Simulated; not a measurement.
# Zr2AlC: one candidate structure, part 2 of 3

Aim: relax Zr2AlC from this start, chalcopyrite type (I-42d, No. 122), and see where it ends.

DFT PBE, scalar-relativistic, plane waves, PAW. The steps go on from the part before.

## Step 3: A loose first relaxation

input.yaml: that of step 2 with these lines changed.

```diff
@@ -17,3 +17,3 @@
 kpoints:
-  mp_grid: { grid: [6, 6, 6] }
+  mp_grid: { grid: [4, 4, 4] }
 hamiltonian:
@@ -27 +27,6 @@
   eigenvalues: true
+relax:
+  adjacent_minimum: "off"
+  f_tol: 0.04
+  max_steps: 70
+  cell: { stress_tol: 0.4 }
```

Launch:

```
> dft run input.yaml --threads 1 --pin off --max-ram 2560MiB --backend cpu --events-out ev --progress --plain --runs-dir out
```

The log of the run:

```text
Warning: RAYON_NUM_THREADS=1 ignored (pool sized by the plan → 1); use --threads N
Engine: dft, aarch64-unknown-linux-gnu
Pseudopotentials: kind: paw
Pseudopotential: Zr, paw, valence charge 12, recommended cutoff 420 eV (normal), Zr.paw
Pseudopotential: Al, paw, valence charge 3, recommended cutoff 420 eV (normal), Al.paw
Pseudopotential: C, paw, valence charge 4, recommended cutoff 420 eV (normal), C.paw
Functional definition: PBE
  parameter kappa = 0.804
  parameter beta = 0.06672455060314922
  exchange = pbe_x(kappa = kappa, mu = beta*pi^2/3)
  correlation = pbe_c(beta = beta)
Crystal: 8 atoms, lattice volume = 146.619 Å³
Basis set: ecut = 420 eV, 2897 PW (Γ), exchange–correlation on 90×90×90 points (8 copies of the dense FFT grid, shifted against one another)
Bands: 39, of which v1, the nominal top of the filled ones, is band 31 counted from 1 (30 counted from 0)
Symmetry: 8 space group operations
Space group: I-42d (ITA 122), of the structure as read, at distance tolerance 5.3e-5 Å
k-points: 13 of 64 (time reversal used)
Non-local potential: Zr, projectors of the file, l = 0: 3, l = 1: 2, l = 2: 2, l = 3: 2
Non-local potential: Al, projectors of the file, l = 0: 2, l = 1: 2, l = 2: 1
Non-local potential: C, projectors of the file, l = 0: 2, l = 1: 2, l = 2: 1
PAW form: soft (Blöchl's): semilocal exchange-correlation on the pseudo side does not see the compensation charge
PAW one-centre angular grid: Zr, 590 points (default); XC on 64 Gauss nodes
PAW one-centre angular grid: Al, 110 points (default); XC on 64 Gauss nodes
PAW one-centre angular grid: C, 110 points (default); XC on 64 Gauss nodes
Initial density: superposition of atomic densities (neutral atoms: chi_scale 0, normalization atom), corrected by the library's trained network
Initial wavefunctions: pseudopotential atomic-orbital guess
Functional: x = pbe(κ = 0.804, μ = 0.2195149727645171), c = pbe(β = 0.06672455060314922)
SCF iter   1: F=—  HF=-18301.987284 eV  |F-HF|=—  |Δ(HF+E_count)|=         —  Δρ=8.06e-3  dr2=1.39e-1  ethr=1.77e-3  ⟨swp⟩=5.6  Hψ=1971  notcnv=0
preconditioner: auto → Kerker (q_TF=auto, 2.364 Å⁻¹)  [metal: Δε(μ)=0.099 eV  Ē_g=4.624 eV  σ=0.100 eV  W_gap=0.47  n_scr=30 (ndim 8)  ℏωp=16.8 eV  f_vac=0.000  D(μ)=5.07/eV (n_scr^D=36)]
SCF iter   2: F=—  HF=-18301.969985 eV  |F-HF|=—  |Δ(HF+E_count)|=   1.73e-2  Δρ=3.97e-3  dr2=2.03e-2  ethr=2.24e-4  ⟨swp⟩=2.0  Hψ=692  notcnv=0
SCF iter   3: F=—  HF=-18301.967035 eV  |F-HF|=—  |Δ(HF+E_count)|=   2.95e-3  Δρ=1.91e-3  dr2=7.30e-3  ethr=3.27e-5  ⟨swp⟩=1.8  Hψ=523  notcnv=0
SCF iter   4: F=—  HF=-18301.965697 eV  |F-HF|=—  |Δ(HF+E_count)|=   1.34e-3  Δρ=4.29e-4  dr2=3.10e-4  ethr=1.18e-5  ⟨swp⟩=2.4  Hψ=647  notcnv=0
SCF iter   5: F=—  HF=-18301.965684 eV  |F-HF|=—  |Δ(HF+E_count)|=   1.35e-5  Δρ=1.27e-4  dr2=3.48e-5  ethr=5.01e-7  ⟨swp⟩=2.0  Hψ=649  notcnv=0
SCF iter   6: F=—  HF=-18301.965717 eV  |F-HF|=—  |Δ(HF+E_count)|=   3.34e-5  Δρ=2.31e-5  dr2=1.06e-6  ethr=5.62e-8  ⟨swp⟩=2.0  Hψ=652  notcnv=0
SCF iter   7: F=—  HF=-18301.965717 eV  |F-HF|=—  |Δ(HF+E_count)|=   1.51e-7  Δρ=7.35e-6  dr2=1.20e-7  ethr=1.71e-9  ⟨swp⟩=2.3  Hψ=728  notcnv=0
SCF iter   8: F=-18301.965717 eV  HF=-18301.965717 eV  |F-HF|=4.66e-10  |Δ(HF+E_count)|=   5.78e-9  Δρ=1.38e-6  dr2=3.97e-9  ethr=1.61e-10  ⟨swp⟩=8.4  Hψ=1878  notcnv=0
SCF 1 converged in 8 iterations: F = -18301.965717 eV  dr2 = 3.97e-9
relax step   1: F+E_penalty+E_count = -18301.96571717 eV  Δ(F+E_penalty+E_count) = +0.000e0 eV  max|allowed force component| = 6.769e0 eV/Å  Δτ_max = 0.0000 Å  P = +20.599 GPa  Ω = 146.619 Å³  (8 SCF iters, dr2 threshold 1.00e-7 eV, accepted)
Crystal: 8 atoms, lattice volume = 154.773 Å³
Basis set: ecut = 420 eV, 3001 PW (Γ), exchange–correlation on 90×90×90 points (8 copies of the dense FFT grid, shifted against one another)
Initial density: handed on by an earlier stage of this run
Initial wavefunctions: those handed on with the density
SCF iter   1: F=—  HF=-18307.479940 eV  |F-HF|=—  |Δ(HF+E_count)|=         —  Δρ=3.13e-2  dr2=3.34e0  ethr=3.10e-3  ⟨swp⟩=7.2  Hψ=2274  notcnv=0
preconditioner: auto → Kerker (q_TF=auto, 2.342 Å⁻¹)  [metal: Δε(μ)=0.020 eV  Ē_g=4.905 eV  σ=0.100 eV  W_gap=0.11  n_scr=34 (ndim 8)  ℏωp=16.3 eV  f_vac=0.000  D(μ)=7.10/eV (n_scr^D=60)]
SCF iter   2: F=—  HF=-18306.937433 eV  |F-HF|=—  |Δ(HF+E_count)|=   5.43e-1  Δρ=1.16e-2  dr2=3.84e-1  ethr=3.10e-3  ⟨swp⟩=2.0  Hψ=876  notcnv=0  defer=27
SCF iter   3: F=—  HF=-18306.868542 eV  |F-HF|=—  |Δ(HF+E_count)|=   6.89e-2  Δρ=5.09e-3  dr2=9.54e-2  ethr=6.20e-4  ⟨swp⟩=2.1  Hψ=595  notcnv=0  defer=33
SCF iter   4: F=—  HF=-18306.847331 eV  |F-HF|=—  |Δ(HF+E_count)|=   2.12e-2  Δρ=1.13e-3  dr2=2.69e-3  ethr=1.54e-4  ⟨swp⟩=2.0  Hψ=645  notcnv=0  defer=33
SCF iter   5: F=—  HF=-18306.846587 eV  |F-HF|=—  |Δ(HF+E_count)|=   7.45e-4  Δρ=3.44e-4  dr2=2.76e-4  ethr=4.33e-6  ⟨swp⟩=2.1  Hψ=811  notcnv=0  defer=31
SCF iter   6: F=—  HF=-18306.846621 eV  |F-HF|=—  |Δ(HF+E_count)|=   3.43e-5  Δρ=1.43e-4  dr2=5.78e-5  ethr=4.46e-7  ⟨swp⟩=2.0  Hψ=677  notcnv=0  defer=31
SCF iter   7: F=—  HF=-18306.846614 eV  |F-HF|=—  |Δ(HF+E_count)|=   7.54e-6  Δρ=2.14e-5  dr2=9.15e-7  ethr=9.32e-8  ⟨swp⟩=2.0  Hψ=663  notcnv=0  defer=31
SCF iter   8: F=-18306.846614 eV  HF=-18306.846614 eV  |F-HF|=9.81e-8  |Δ(HF+E_count)|=   6.88e-8  Δρ=6.60e-6  dr2=1.50e-7  ethr=1.29e-9  ⟨swp⟩=9.7  Hψ=2152  notcnv=0
SCF 2 converged in 8 iterations: F = -18306.846614 eV  dr2 = 1.50e-7
relax step   2: F+E_penalty+E_count = -18306.84661350 eV  Δ(F+E_penalty+E_count) = -4.881e0 eV  max|allowed force component| = 3.644e0 eV/Å  Δτ_max = 0.1960 Å  P = +11.039 GPa  Ω = 154.773 Å³  energy of the carried Pulay correction = -4.550e-3 eV  (8 SCF iters, dr2 threshold 8.00e-7 eV, accepted)
Crystal: 8 atoms, lattice volume = 163.243 Å³
Basis set: ecut = 420 eV, 3193 PW (Γ), exchange–correlation on 90×90×90 points (8 copies of the dense FFT grid, shifted against one another)
iter 1 solved again at ethr=2.94e-3 eV; its pass at ethr=3.10e-3 eV (dr2=1.82e0 eV) is discarded
SCF iter   1: F=—  HF=-18309.838890 eV  |F-HF|=—  |Δ(HF+E_count)|=         —  Δρ=2.48e-2  dr2=1.85e0  ethr=2.94e-3  ⟨swp⟩=1.0  Hψ=2646  notcnv=0
preconditioner: auto → Kerker (q_TF=auto, 2.322 Å⁻¹)  [metal: Δε(μ)=0.012 eV  Ē_g=4.908 eV  σ=0.100 eV  W_gap=0.07  n_scr=34 (ndim 8)  ℏωp=15.9 eV  f_vac=0.000  D(μ)=7.88/eV (n_scr^D=68)]
SCF iter   2: F=—  HF=-18309.542765 eV  |F-HF|=—  |Δ(HF+E_count)|=   2.96e-1  Δρ=1.00e-2  dr2=2.65e-1  ethr=2.94e-3  ⟨swp⟩=2.0  Hψ=790  notcnv=0
SCF iter   3: F=—  HF=-18309.503846 eV  |F-HF|=—  |Δ(HF+E_count)|=   3.89e-2  Δρ=3.76e-3  dr2=4.23e-2  ethr=4.27e-4  ⟨swp⟩=2.0  Hψ=676  notcnv=0  defer=12
SCF iter   4: F=—  HF=-18309.498071 eV  |F-HF|=—  |Δ(HF+E_count)|=   5.78e-3  Δρ=9.15e-4  dr2=1.66e-3  ethr=6.82e-5  ⟨swp⟩=2.0  Hψ=650  notcnv=0  defer=12
SCF iter   5: F=—  HF=-18309.497729 eV  |F-HF|=—  |Δ(HF+E_count)|=   3.42e-4  Δρ=2.05e-4  dr2=1.01e-4  ethr=2.68e-6  ⟨swp⟩=2.1  Hψ=690  notcnv=0  defer=12
SCF iter   6: F=—  HF=-18309.497771 eV  |F-HF|=—  |Δ(HF+E_count)|=   4.24e-5  Δρ=6.46e-5  dr2=1.33e-5  ethr=1.63e-7  ⟨swp⟩=2.0  Hψ=701  notcnv=0  defer=27
SCF iter   7: F=-18309.497770 eV  HF=-18309.497770 eV  |F-HF|=2.14e-7  |Δ(HF+E_count)|=   9.38e-7  Δρ=1.40e-5  dr2=5.89e-7  ethr=1.29e-9  ⟨swp⟩=8.4  Hψ=2562  notcnv=0
SCF 3 converged in 7 iterations: F = -18309.497770 eV  dr2 = 5.89e-7
relax step   3: F+E_penalty+E_count = -18309.49777010 eV  Δ(F+E_penalty+E_count) = -2.651e0 eV  max|allowed force component| = 1.226e0 eV/Å  Δτ_max = 0.1908 Å  P = +6.049 GPa  Ω = 163.243 Å³  energy of the carried Pulay correction = -9.023e-3 eV  (7 SCF iters, dr2 threshold 8.00e-7 eV, accepted)
[... from here on, the SCF cycles and remarks between the steps are left out ...]
relax step   4: F+E_penalty+E_count = -18310.30428670 eV  Δ(F+E_penalty+E_count) = -8.065e-1 eV  max|allowed force component| = 1.833e-1 eV/Å  Δτ_max = 0.0917 Å  P = +0.488 GPa  Ω = 173.803 Å³  energy of the carried Pulay correction = -1.427e-2 eV  (7 SCF iters, dr2 threshold 8.00e-7 eV, accepted)
relax step   5: F+E_penalty+E_count = -18310.44299411 eV  Δ(F+E_penalty+E_count) = -1.387e-1 eV  max|allowed force component| = 5.773e-1 eV/Å  Δτ_max = 0.0444 Å  P = +1.748 GPa  Ω = 171.512 Å³  energy of the carried Pulay correction = -1.316e-2 eV  (6 SCF iters, dr2 threshold 8.00e-7 eV, accepted)
relax step   6: F+E_penalty+E_count = -18310.68376352 eV  Δ(F+E_penalty+E_count) = -2.408e-1 eV  max|allowed force component| = 5.905e-1 eV/Å  Δτ_max = 0.0139 Å  P = -1.333 GPa  Ω = 173.109 Å³  energy of the carried Pulay correction = -1.394e-2 eV  (6 SCF iters, dr2 threshold 8.00e-7 eV, accepted)
relax step   7: F+E_penalty+E_count = -18311.06623651 eV  Δ(F+E_penalty+E_count) = -3.825e-1 eV  max|allowed force component| = 3.746e-1 eV/Å  Δτ_max = 0.0449 Å  P = -1.824 GPa  Ω = 168.113 Å³  energy of the carried Pulay correction = -1.149e-2 eV  (6 SCF iters, dr2 threshold 8.00e-7 eV, accepted)
relax step   8: F+E_penalty+E_count = -18311.48907576 eV  Δ(F+E_penalty+E_count) = -4.228e-1 eV  max|allowed force component| = 2.837e-1 eV/Å  Δτ_max = 0.0306 Å  P = -1.597 GPa  Ω = 162.095 Å³  energy of the carried Pulay correction = -8.431e-3 eV  (6 SCF iters, dr2 threshold 8.00e-7 eV, accepted)
relax step   9: F+E_penalty+E_count = -18311.91612606 eV  Δ(F+E_penalty+E_count) = -4.271e-1 eV  max|allowed force component| = 2.627e-1 eV/Å  Δτ_max = 0.0244 Å  P = -1.512 GPa  Ω = 156.298 Å³  energy of the carried Pulay correction = -5.373e-3 eV  (6 SCF iters, dr2 threshold 8.00e-7 eV, accepted)
relax step  10: F+E_penalty+E_count = -18312.26797433 eV  Δ(F+E_penalty+E_count) = -3.518e-1 eV  max|allowed force component| = 2.413e-1 eV/Å  Δτ_max = 0.0318 Å  P = -0.004 GPa  Ω = 148.762 Å³  energy of the carried Pulay correction = -1.220e-3 eV  (6 SCF iters, dr2 threshold 8.00e-7 eV, accepted)
relax step  11: F+E_penalty+E_count = -18312.47494729 eV  Δ(F+E_penalty+E_count) = -2.070e-1 eV  max|allowed force component| = 1.420e-1 eV/Å  Δτ_max = 0.0425 Å  P = +1.000 GPa  Ω = 141.818 Å³  energy of the carried Pulay correction = +2.799e-3 eV  (6 SCF iters, dr2 threshold 8.00e-7 eV, accepted)
relax step  12: F+E_penalty+E_count = -18312.15766347 eV  Δ(F+E_penalty+E_count) = +3.173e-1 eV  max|allowed force component| = 3.338e-2 eV/Å  Δτ_max = 0.0153 Å  P = -7.844 GPa  Ω = 149.789 Å³  energy of the carried Pulay correction = -1.799e-3 eV  (6 SCF iters, dr2 threshold 8.00e-7 eV, rejected (line search))
relax step  13: F+E_penalty+E_count = -18312.44885844 eV  Δ(F+E_penalty+E_count) = +2.609e-2 eV  max|allowed force component| = 1.783e-1 eV/Å  Δτ_max = 0.0311 Å  P = +1.183 GPa  Ω = 138.510 Å³  energy of the carried Pulay correction = +4.782e-3 eV  (7 SCF iters, rejected (line search))
relax step  14: F+E_penalty+E_count = -18312.48503321 eV  Δ(F+E_penalty+E_count) = -1.009e-2 eV  max|allowed force component| = 5.198e-2 eV/Å  Δτ_max = 0.0137 Å  P = +0.060 GPa  Ω = 141.577 Å³  energy of the carried Pulay correction = +2.942e-3 eV  (7 SCF iters, accepted)
relax step  15: F+E_penalty+E_count = -18312.48525641 eV  Δ(F+E_penalty+E_count) = -2.232e-4 eV  max|allowed force component| = 3.365e-2 eV/Å  Δτ_max = 0.0059 Å  P = +0.058 GPa  Ω = 141.793 Å³  energy of the carried Pulay correction = +2.813e-3 eV  (5 SCF iters, dr2 threshold 1.69e-7 eV, accepted)
relax step  16: F+E_penalty+E_count = -18312.85638629 eV  Δ(F+E_penalty+E_count) = -3.711e-1 eV  max|allowed force component| = 2.437e-2 eV/Å  Δτ_max = 0.0000 Å  P = +2.148 GPa  Ω = 141.793 Å³  stress off target by 3.22e0 GPa  SCF on the basis re-selected at this cell (its energy is not comparable with the rows above)  (6 SCF iters)
relax step  17: F+E_penalty+E_count = -18312.89056870 eV  Δ(F+E_penalty+E_count) = -3.418e-2 eV  max|allowed force component| = 2.108e-3 eV/Å  Δτ_max = 0.0011 Å  P = +0.372 GPa  Ω = 142.994 Å³  energy of the carried Pulay correction = -7.454e-4 eV  (5 SCF iters, dr2 threshold 8.00e-7 eV, accepted)
relax step  18: F+E_penalty+E_count = -18312.89148757 eV  Δ(F+E_penalty+E_count) = -9.189e-4 eV  max|allowed force component| = 1.161e-3 eV/Å  Δτ_max = 0.0008 Å  P = +0.014 GPa  Ω = 143.287 Å³  energy of the carried Pulay correction = -9.242e-4 eV  (4 SCF iters, dr2 threshold 7.64e-7 eV, accepted)
iter 1 solved again at ethr=2.50e-8 eV; its pass at ethr=3.10e-3 eV (dr2=1.55e-5 eV) is discarded
SCF iter   1: F=—  HF=-18312.892638 eV  |F-HF|=—  |Δ(HF+E_count)|=         —  Δρ=5.30e-5  dr2=6.78e-7  ethr=2.50e-8  ⟨swp⟩=3.2  Hψ=3587  notcnv=0
preconditioner: auto → Kerker (q_TF=auto, 2.373 Å⁻¹)  [metal: Δε(μ)=0.077 eV  Ē_g=5.066 eV  σ=0.100 eV  W_gap=0.38  n_scr=34 (ndim 8)  ℏωp=17.0 eV  f_vac=0.000  D(μ)=2.72/eV (n_scr^D=12)]
SCF iter   2: F=—  HF=-18312.892683 eV  |F-HF|=—  |Δ(HF+E_count)|=   4.50e-5  Δρ=2.85e-5  dr2=2.49e-7  ethr=1.09e-9  ⟨swp⟩=2.2  Hψ=705  notcnv=0
SCF iter   3: F=—  HF=-18312.892684 eV  |F-HF|=—  |Δ(HF+E_count)|=   9.34e-7  Δρ=2.78e-6  dr2=1.79e-8  ethr=4.02e-10  ⟨swp⟩=2.0  Hψ=695  notcnv=0
SCF iter   4: F=-18312.892684 eV  HF=-18312.892684 eV  |F-HF|=7.24e-10  |Δ(HF+E_count)|=   3.27e-9  Δρ=1.45e-6  dr2=2.33e-9  ethr=8.26e-12  ⟨swp⟩=5.1  Hψ=1783  notcnv=0
SCF 19 converged in 4 iterations: F = -18312.892684 eV  dr2 = 2.33e-9
relax step  19: F+E_penalty+E_count = -18312.89268411 eV  Δ(F+E_penalty+E_count) = -1.197e-3 eV  max|allowed force component| = 1.284e-3 eV/Å  Δτ_max = 0.0000 Å  P = +0.024 GPa  Ω = 143.287 Å³  stress off target by 4.07e-2 GPa  SCF on the basis re-selected at this cell (its energy is not comparable with the rows above)  (4 SCF iters)
basis re-selected at this cell: Δ(F+E_penalty+E_count) = -1.197e-3 eV, ΔP = +0.011 GPa vs the last step (what re-selecting the basis moved, of the pressure what is left beyond the Pulay correction that the steps carried, after the strain that the cell walked since its last selection, with what the two solves' SCF thresholds leave and, on support functions, any second-order correction that the steps lacked; it is no measure of the basis error at this ecutwfc). This SCF's stress stands 4.07e-2 GPa from its target on what of the cell is left free (relax.cell.stress_tol is 4.00e-1 GPa) and its largest allowed force component is 1.28e-3 eV/Å (relax.f_tol is 4.00e-2 eV/Å): within both
SCF converged after 4 iterations
Free energy (F): -18312.892684 eV
Harris-Foulkes:  -18312.892684 eV  (|F-HF|=7.24e-10)
Internal energy: -18312.879066 eV  (E = F + TS)
E sigma→0 (E₀):  -18312.885875 eV
Entropy (-TS):   -0.013618 eV (-1.702 meV/atom)
Fermi energy:    11.461920 eV
--- Per-component energies (eV) ---
  E_band       = -422.622708
  E_kinetic    = 1549.484219
  E_local      = -3278.012536  (includes V_loc(G=0)·N_el)
  E_nonlocal   = 395.182825
  E_hartree    = 1095.286843
  E_xc         = -821.516816
  E_vxc        = -939.706669  (∫ρ·V_xc dr)
  E_paw        = -12947.891314  (= ΣΔE_a)
  E_vpaw       = -340.144286  (= ΣTr[D̂ρ^β])
  E_aug_tail   = 0.000099  (compensation charges beyond the density's cutoff)
  E_ewald      = -4305.412388
  E_smearing   = -0.013618  (= −TS)
  E_closure    = 0.000000  (closes the sum)
  Σ components = -18312.892684   (vs F -18312.892684, Δ=0.00e0)
--- Forces (eV/Å), atoms counted from 1 ---
  atom   1  Zr     0.00128418    -0.00000000    -0.00000000
  atom   2  Zr    -0.00000000    -0.00128418    -0.00000000
  atom   3  Zr    -0.00128418     0.00000000    -0.00000000
  atom   4  Zr    -0.00000000     0.00128418     0.00000000
  atom   5  Al     0.00000000     0.00000000    -0.00000000
  atom   6  Al     0.00000000    -0.00000000    -0.00000000
  atom   7  C      0.00000000    -0.00000000     0.00000000
  atom   8  C      0.00000000     0.00000000     0.00000000
  max |Σ_I F_I| component: 5.12e-17 eV/Å
--- Stress (GPa, compression-positive) ---
        0.040712       0.000000      -0.000000
        0.000000       0.040712       0.000000
       -0.000000       0.000000      -0.008963
  P = ⅓ Tr σ = 0.0242 GPa (0.242 kbar)
--- Band table (eV; the first three rows and the last of 13) ---
  k-point 0: bands = ["-37.1574", "-37.0901", "-37.0901", "-37.0901", "-15.4668", "-15.4668", "-15.3710", "-15.3015", "-15.3015", "-15.2461", "-15.2091", "-15.1711", "-15.0601", "-15.0524", "-15.0524", "-14.9434", "1.1535", "2.1967", "5.5685", "7.4968", "7.9644", "8.4567", "8.4567", "8.5157", "9.5900", "9.5900", "9.8138", "9.8898", "9.8898", "11.0654", "11.7619", "12.1054", "12.1054", "12.2090", "12.4343", "12.4343", "13.8560", "13.9134", "14.1407"]
  k-point 1: bands = ["-37.1492", "-37.1063", "-37.0885", "-37.0838", "-15.5103", "-15.4859", "-15.3063", "-15.3061", "-15.2745", "-15.2400", "-15.2147", "-15.1485", "-15.0654", "-15.0645", "-15.0522", "-14.9774", "1.4232", "2.1561", "5.5996", "7.0050", "7.9510", "8.0515", "8.4763", "8.6448", "8.8457", "9.5159", "9.5850", "10.2403", "10.6923", "11.0692", "11.3486", "11.7056", "12.3520", "12.5035", "12.8353", "13.0844", "13.2192", "13.7067", "14.0441"]
  k-point 2: bands = ["-37.1290", "-37.1290", "-37.0849", "-37.0849", "-15.5161", "-15.5161", "-15.3060", "-15.3060", "-15.2408", "-15.2408", "-15.1454", "-15.1454", "-15.0762", "-15.0762", "-15.0400", "-15.0400", "1.9082", "1.9082", "6.0718", "6.0718", "7.9126", "7.9126", "8.3773", "8.3773", "9.1167", "9.1167", "10.1133", "10.1133", "10.6208", "10.6208", "11.4706", "11.4706", "12.2282", "12.2282", "13.3903", "13.3903", "14.0182", "14.0182", "14.1498"]
  k-point 12: bands = ["-37.1217", "-37.1217", "-37.0922", "-37.0922", "-15.4998", "-15.4998", "-15.3679", "-15.3679", "-15.2033", "-15.2033", "-15.1905", "-15.1905", "-15.0335", "-15.0335", "-15.0309", "-15.0309", "2.1385", "2.1385", "6.6639", "6.6639", "6.8045", "6.8045", "8.1914", "8.1914", "8.9638", "8.9638", "9.3654", "9.3654", "11.1837", "11.1837", "11.9121", "11.9121", "12.0010", "12.0010", "13.1892", "13.1892", "14.0685", "14.0685", "14.3580"]
--- Relaxed structure (17 steps of the walk, 15 accepted, 2 SCFs on fresh bases) ---
  F+E_penalty+E_count = -18312.89268411 eV   max|allowed force component| = 1.284e-3 eV/Å   (the final SCF, on the basis selected at the relaxed cell)
  cell:  # Å, volume = 143.2867 Å³
    - [-3.3558943641156644, 3.3558943641156644, 3.180748658731172]
    - [3.3558943641156644, -3.3558943641156644, 3.180748658731172]
    - [3.3558943641156644, 3.3558943641156644, -3.180748658731172]
  atoms:
    - { symbol: Zr, position: [0.37500000000000006, 0.44449140604390097, 0.569491406043901] }
    - { symbol: Zr, position: [0.5555085939560993, 0.12500000000000006, 0.9305085939560993] }
    - { symbol: Zr, position: [0.875, 0.805508593956099, 0.4305085939560992] }
    - { symbol: Zr, position: [0.19449140604390086, 0.625, 0.06949140604390092] }
    - { symbol: Al, position: [-2.04598938459771e-19, 1.2275936307586137e-18, 1.0229946922988424e-18] }
    - { symbol: Al, position: [0.7500000000000001, 0.24999999999999997, 0.5000000000000001] }
    - { symbol: C, position: [0.5, 0.5, 1.0229946922988453e-18] }
    - { symbol: C, position: [0.24999999999999994, 0.7500000000000001, 0.5000000000000001] }
```

It took 2.3 min on 1 thread of Arm Neoverse V1, shared host; peak memory 0.4 GiB.

Relaxation path:

| step | E - E(step 1) (eV/cell) | largest force component (eV/Å) | pressure (GPa) | volume (Å³) |
| --- | --- | --- | --- | --- |
| 1 | 0.0000 | 6.7693 | 20.60 | 146.62 |
| 2 | -4.8809 | 3.6436 | 11.04 | 154.77 |
| 3 | -7.5321 | 1.2264 | 6.05 | 163.24 |
| 4 | -8.3386 | 0.1833 | 0.49 | 173.80 |
| 5 | -8.4773 | 0.5773 | 1.75 | 171.51 |
| 6 | -8.7180 | 0.5905 | -1.33 | 173.11 |
| 7 | -9.1005 | 0.3746 | -1.82 | 168.11 |
| 8 | -9.5234 | 0.2837 | -1.60 | 162.10 |
| 9 | -9.9504 | 0.2627 | -1.51 | 156.30 |
| 10 | -10.3023 | 0.2413 | 0.00 | 148.76 |
| 11 | -10.5092 | 0.1420 | 1.00 | 141.82 |
| 12 | -10.1919 | 0.0334 | -7.84 | 149.79 |
| 13 | -10.4831 | 0.1783 | 1.18 | 138.51 |
| 14 | -10.5193 | 0.0520 | 0.06 | 141.58 |
| 15 | -10.5195 | 0.0337 | 0.06 | 141.79 |
| 16 | -10.8907 | 0.0244 | 2.15 | 141.79 |
| 17 | -10.9249 | 0.0021 | 0.37 | 142.99 |
| 18 | -10.9258 | 0.0012 | 0.01 | 143.29 |
| 19 | -10.9270 | 0.0013 | 0.02 | 143.29 |

Step 1 is the start. Steps 16, 19 each repeat the geometry before them on a plane-wave basis chosen anew, so the energy can jump there without any move. Steps 12, 13 were tried and not accepted.

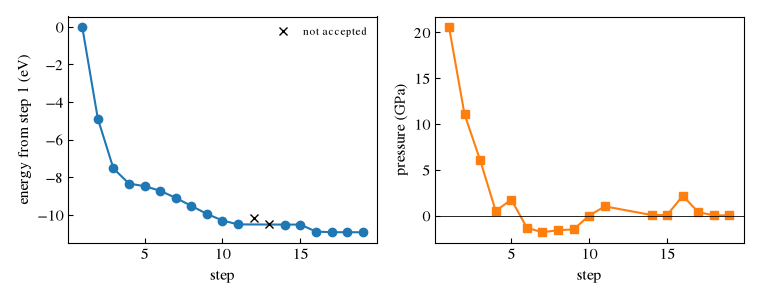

Energy and pressure along the relaxation.

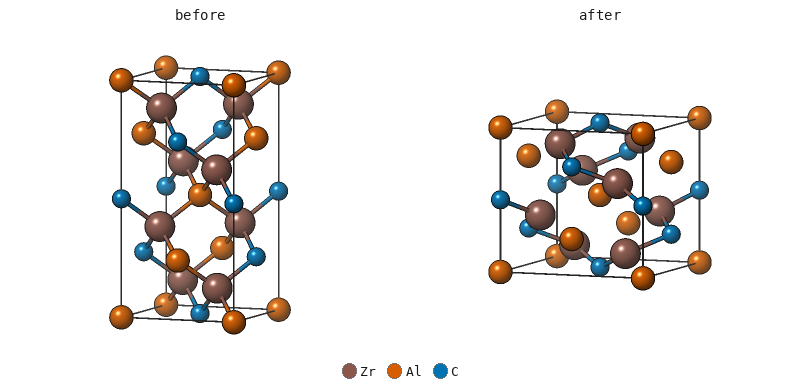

The structure before (left) and after (right) the relaxation, drawn at the same scale.

Lengths and angles in the start's conventional setting:

|  | before | after | change |
| --- | --- | --- | --- |
| a (Å) | 5.299 | 6.712 | +26.7 % |
| b (Å) | 5.299 | 6.712 | +26.7 % |
| c (Å) | 10.443 | 6.361 | -39.1 % |
| volume (Å³/atom) | 18.33 | 17.91 | -2.3 % |
| shortest distance (Å) | 2.261 | 2.217 | -1.9 % |
| space group (0.01 Å) | I-42d | I-42d | same |

The run keeps the 8 symmetry operations of the start, so it could not have lowered the symmetry.

[end of part 2 of 3]
